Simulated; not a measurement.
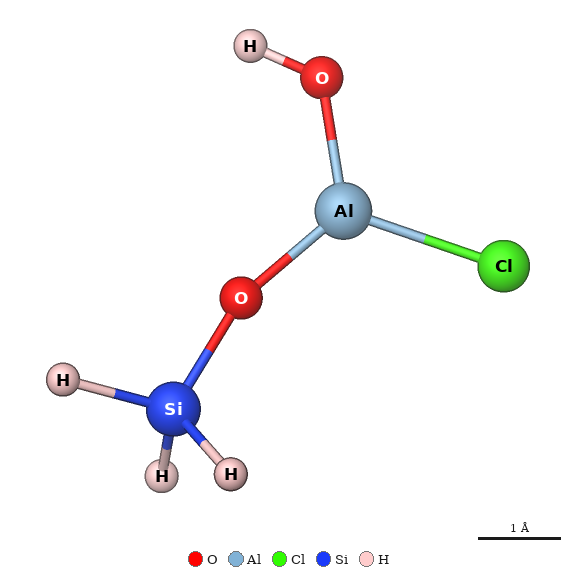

The picture shows the input geometry.

The calculation was set up as follows.

```yaml
crystal:
  periodic: [false, false, false]
  atoms:
    - {symbol: O, position_ang: [2.471801, 1.368308, -0.149808]}
    - {symbol: Al, position_ang: [1.474385, 0.110279, 0.345635]}
    - {symbol: Cl, position_ang: [2.313785, -1.379095, 1.524011]}
    - {symbol: O, position_ang: [-0.139633, 0.034736, -0.079818]}
    - {symbol: Si, position_ang: [-1.686982, -0.457173, -0.208267]}
    - {symbol: H, position_ang: [2.161480, 2.091812, -0.692148]}
    - {symbol: H, position_ang: [-2.535048, 0.692893, -0.616201]}
    - {symbol: H, position_ang: [-1.795078, -1.527035, -1.234351]}
    - {symbol: H, position_ang: [-2.176210, -0.981123, 1.093948]}
basis:
  gaussian: {orbitals: "6-31G*"}
hamiltonian: {xc: {name: PBE}}
md: {timestep: 1 fs, n_steps: 30, ensemble: nve, temperature: 1000, initial_velocities: maxwell_boltzmann, seed: 473}
```

It was started with:

```sh
dft run in.yaml --threads 4 --pin off --events-out ev --progress --plain --max-ram 10444MiB
```

What the program printed (its end):

```
mean field -31142.42246384 eV, -1144.4629164541 hartree, gradient 8.4e-6 eV, S^2 0.000000; 1 other end points of the search recorded, 0 dependent functions left out
the calculation of the forces begins
reference -31142.42251269 eV, -1144.4629182493 hartree; 32, 32 occupied and 63, 63 virtual orbitals, 1087 factors
md step    30: t =    30.00 fs  T =   523.3 K  F+E_penalty+E_count = -31142.42246384 eV  E_kin = 0.473463 eV  conserved = -31141.94900118 eV  (28 SCF iters)
Total energy: -31142.42251269 eV, -1144.4629182493 hartree
Atom 0 at     2.453725     1.491461    -0.109240 Å, force     0.039291    -0.064633    -1.174665 eV/Å
Atom 1 at     1.521558     0.121397     0.351278 Å, force    -0.455465    -0.159088     0.091072 eV/Å
Atom 2 at     2.348825    -1.402171     1.531712 Å, force     0.141455    -0.025892     0.099425 eV/Å
Atom 3 at    -0.122695    -0.074129    -0.074248 Å, force    -0.720404    -0.500672    -0.403265 eV/Å
Atom 4 at    -1.761812    -0.440481    -0.246360 Å, force     0.290073     1.547081     2.352816 eV/Å
Atom 5 at     2.444680     1.631857    -1.099364 Å, force     0.010331     0.090041     1.041618 eV/Å
Atom 6 at    -2.441394     0.805497    -0.671236 Å, force    -0.064452     0.139917    -0.579392 eV/Å
Atom 7 at    -2.248933    -1.634359    -0.847314 Å, force     0.167125    -1.260118    -1.442706 eV/Å
Atom 8 at    -2.491218    -0.704354     1.076322 Å, force     0.592047     0.233364     0.015098 eV/Å
Dipole moment:    -0.080286     0.104732    -0.529395 e Å
```

The run converged.

Run time: the run behind this (9 atoms in its input) took 30 s of wall time on 4 threads of Arm Neoverse V1. The host was shared with other jobs. The program was a development build.
